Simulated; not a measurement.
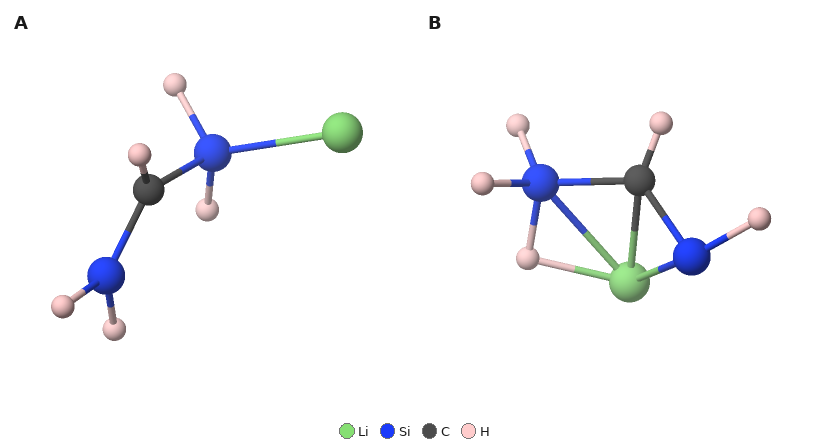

2 stationary structures of one formula. Geometries: PBE0-D4/def2-TZVP. Electronic energies: B3LYP-D4/def2-TZVPP, without zero-point energy. No frequency run is at hand to confirm each as a minimum. Each is one conformer, not always the lowest.

Which structure is the most stable?

B is lowest; A lies 78.2 kJ/mol above it.

Two timed runs behind this (B3LYP-D4/def2-TZVPP; inputs of 9 atoms) took 3.4 s of wall time each, on 2 threads of Arm Neoverse V2. The hosts were shared with other jobs. The program was a development build.
